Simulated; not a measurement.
# La on Pd(111): the work function

The potential energy of an electron, averaged over planes parallel to the surface, for a clean slab of Pd(111) and one with La on its upper face (PBE). Zero is each slab's Fermi level.

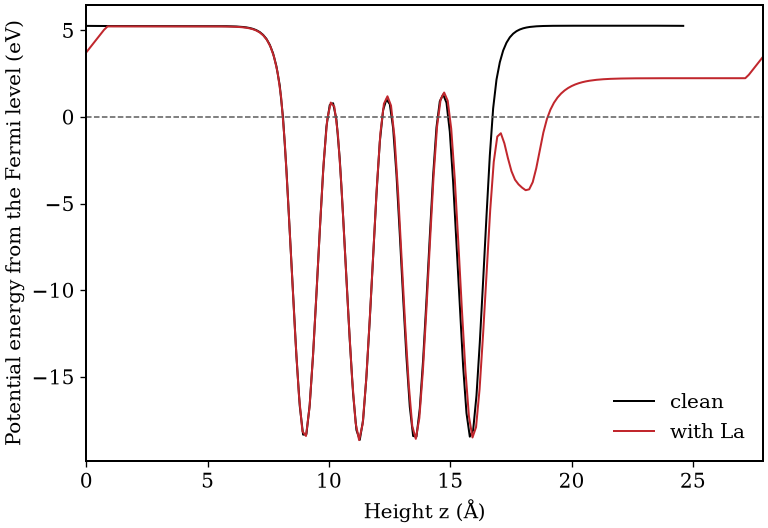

There is one La atom to 26.2 Å² of surface. La lowers the work function of the covered face from 5.27 to 2.24 eV; the bare lower face of the same slab stays at 5.23 eV. A drop means that the layer carries a dipole with its positive end outwards, of 0.44 e Å for each adsorbate. The slopes at the cell's edges are the counter-step of the dipole correction.

Unless a measurement is named, the values are calculated.

What the underlying runs cost (PBE, cutoff 420 eV), all on 4 threads of Arm Neoverse V1, shared host:

| run | formula | atoms | k-mesh | wall time |
| --- | --- | --- | --- | --- |
| relaxation of atoms | Pd | 4 | 12×12×1 | 11 s |
| relaxation of atoms and DOS | LaPd16 | 17 | 6×6×1 | 5.2 min |
